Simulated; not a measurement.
## Ligand exchange: NaCl + C2H6OSi → NaOH + C2H5ClSi

Species: NaCl, singlet; C2H6OSi `C=C[SiH2]O`, singlet; NaOH `[OH][Na]`, singlet; C2H5ClSi `C=C[SiH2]Cl`, singlet. The partners trade Cl for OH: Na–Cl and Si–OH bonds give way to Na–OH and Si–Cl.

Shapes, held fixed at every level: PBE0-D4/def2-TZVP. Flexible molecules stand in one conformer, not always the lowest. Programs: an electronic-structure code. The zero-point and thermal change to 298 K, harmonic and unscaled (PBE0-D4/def2-TZVP), is -3.1 kJ/mol.

```tsv
level	kind	ΔH(298 K) (kJ/mol)	less CCSD(T)/def2-TZVPP
HF/def2-SVP	Hartree–Fock	+173.3	+31.7
SPW92/def2-TZVPP	LDA	+134.1	-7.5
BHLYP-D4/def2-TZVPP	global hybrid	+152.4	+10.8
r2SCAN0-D4/def2-TZVPP	global hybrid	+148.4	+6.8
MP2/def2-TZVPP	perturbation theory	+135.6	-6.0
CCSD/def2-TZVPP	coupled cluster or CI	+145.3	+3.7
CCSD(T)/def2-TZVPP	coupled cluster or CI	+141.6	0.0
```

The highest level, CCSD(T)/def2-TZVPP, gives ΔH(298 K) = +141.6 kJ/mol; the levels span +134.1 to +173.3. The column of differences is taken from that level and isn't an error. No measured value is set beside it here. Correlated rows may include outer-core shells of Na, which these sets cover unevenly.

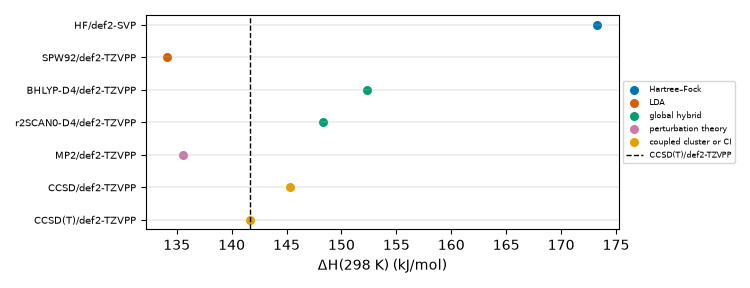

The values of the table, level by level.

Time and hardware: 24 timed runs behind this (inputs of 2 to 10 atoms) needed 0.15 s to 4 min of wall time each (median 2.9 s), on 2 threads of AMD EPYC 7R13 (where recorded). Some hosts were shared, so the times are rough. The program was a development build.
